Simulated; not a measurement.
# Re(0001): dipole of the cell against applied field, fitted and tested on a withheld row

System: Re(0001), 7 Re in the cell. Cell as run: a = 2.760, b = 2.760, c = 31.372 Å, angles 90.0, 90.0, 60.0°, 7 atoms. From the study “How Re(0001) screens a field”.

Method: plane-wave DFT, PBE, built-in PAW; screening of a field by a metal slab. The program's warnings: xc potential rough in thin density. The atoms are held at bulk positions with the tabulated experimental lattice constant.

Results; the value marked ? is withheld:

| applied field (V/Å) | dipole of the cell (e·Å) |
| --- | --- |
| -0.2 | -0.1249 |
| -0.1 | ? |
| -0.05 | -0.0312 |
| 0 | 0.0000 |
| 0.05 | 0.0312 |
| 0.1 | 0.0624 |
| 0.2 | 0.1249 |
| 0.4 | 0.2498 |

Q: Fit the rows given and predict the dipole of the cell at applied field = -0.1 V/Å.

**Law.** In a weak field the induced dipole is proportional to the field, so the points should lie on a straight line whose intercept is the permanent dipole. In symbols, p = c0 + c1 F, with dipole of the cell in e·Å.

**Fit.** Least squares on 7 rows: the means are 0.0714286 for F and 0.0446 for the value; the sums about the means are Sxx = 0.219286 and Sxy = 0.13694. So c1 = Sxy/Sxx = 0.624482 and c0 = 0.0446 − c1 × 0.0714286 = -5.8632e-6.

| applied field (V/Å) | computed | fit | computed − fit |
| --- | --- | --- | --- |
| -0.2 | -0.1249 | -0.12490 | 0.00000 |
| -0.05 | -0.0312 | -0.03123 | 0.00003 |
| 0 | 0.0000 | -0.00001 | 0.00001 |
| 0.05 | 0.0312 | 0.03122 | -0.00002 |
| 0.1 | 0.0624 | 0.06244 | -0.00004 |
| 0.2 | 0.1249 | 0.12489 | 0.00001 |
| 0.4 | 0.2498 | 0.24979 | 0.00001 |

The slope, 0.624 e Å²/V, is the response of the cell; times 14.40 eV Å it is a polarisability volume α of 8.99 Å³. Over the cell's area of 6.597 Å², 4πα/A = 17.1 Å, which in a slab model is d (1 − 1/ε).

**Prediction.** At applied field = -0.1 V/Å the law predicts -0.06245 e·Å. The computed value is -0.0624 e·Å, within one unit of its last digit of the prediction. The row lies between fitted rows, so this is an interpolation. The miss is of the size of the rounding of the printed values.

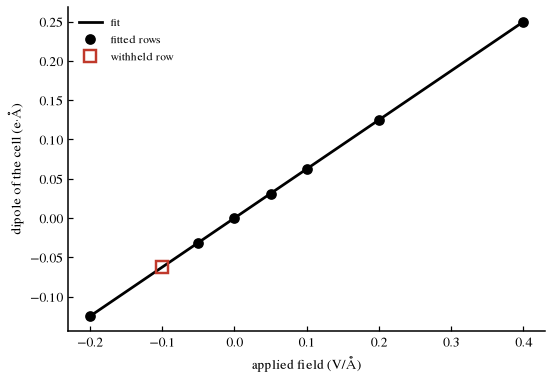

The rows, the fitted law and the withheld row.

Wall times in the study that this comes from, which may hold more runs than are used here (SCF, PBE, Re, 7 atoms, k-mesh 24×24×1, cutoff 420 eV): 8 runs, 19 to 33 s each, on 4 threads of Intel Xeon Platinum 8488C (Sapphire Rapids), shared host.

[Hosts, paths, dates, database ids (printed as entryN), source tags and the programs' standing remarks are cut or masked in the printed files.]

[Maps of the electrostatic potential energy from the program leave out the sawtooth potential of an applied field or a dipole correction, so their vacuum need not be flat; planar profiles and work functions include it.]
